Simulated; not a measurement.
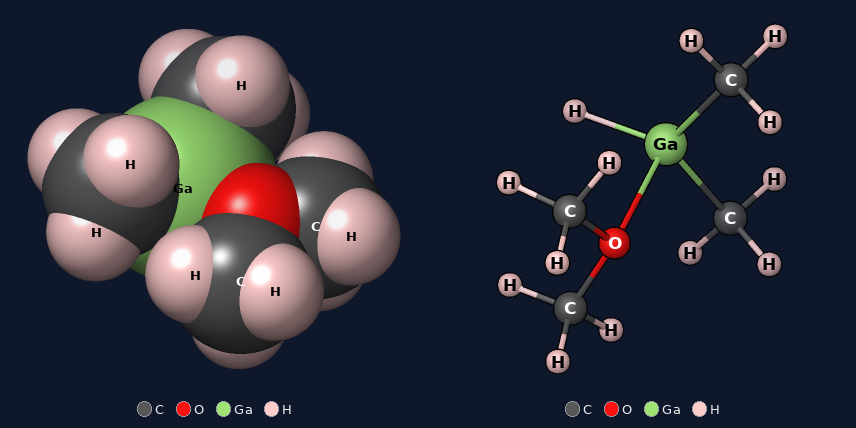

Two views of one molecule.

Computed geometry: PBE-D4/def2-SVP optimisation. No frequency run is at hand to confirm it as a minimum.

Describe the molecule.

It has 19 atoms: 4 carbon, 13 hydrogen, 1 gallium and 1 oxygen (C₄H₁₃GaO). As SMILES it reads `C[O+](C)[GaH-]([CH3])[CH3]`. The point group is Cs. Coordination, clear cases only: 4 C tetrahedral.

Time and hardware: the calculation behind this needed 17 s of wall time on one NVIDIA H100 GPU, with 2 threads (processor not recorded). Shared GPU; development build.
